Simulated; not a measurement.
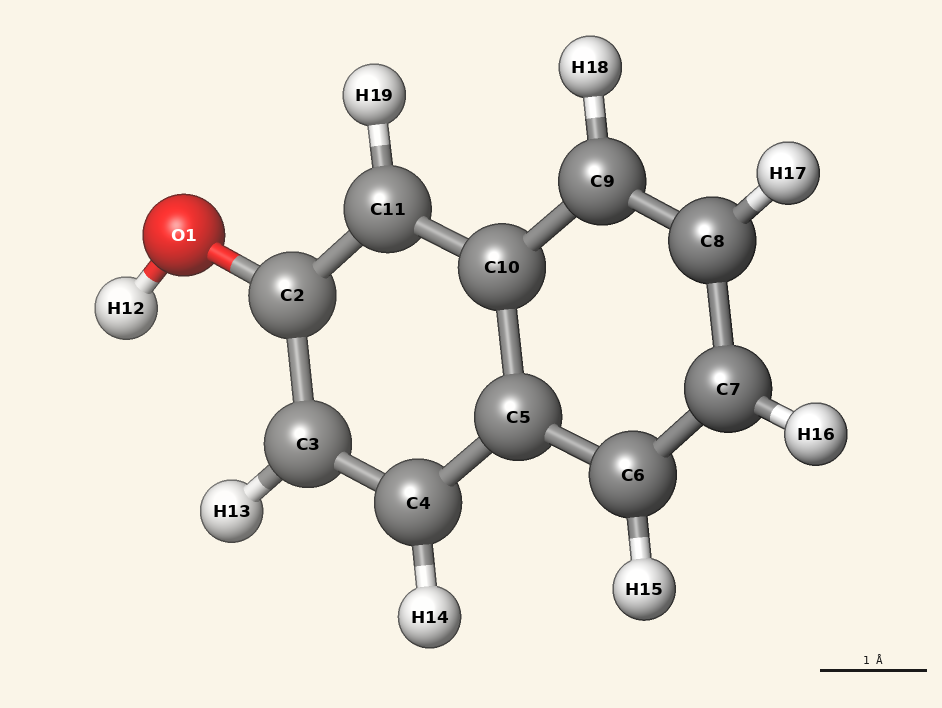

Computed geometry: PBE0-D4/def2-TZVP optimisation. No frequency run is at hand to confirm it as a minimum.

Give the bond lengths. Leave out bonds to hydrogen.

```tsv
bond	length (Å)	order
O1–C2	1.357	single
C2–C3	1.410	aromatic
C2–C11	1.369	aromatic
C3–C4	1.366	aromatic
C4–C5	1.410	aromatic
C5–C6	1.411	aromatic
C5–C10	1.422	aromatic
C6–C7	1.367	aromatic
C7–C8	1.408	aromatic
C8–C9	1.367	aromatic
C9–C10	1.413	aromatic
C10–C11	1.408	aromatic
```

The PBE0-D4/def2-TZVP relaxation behind this (19 atoms in its input) took 28 s on one NVIDIA H100 GPU, with 4 threads of AMD EPYC 7R13. The host and GPU were shared, so the time is rough. The program was a development build.
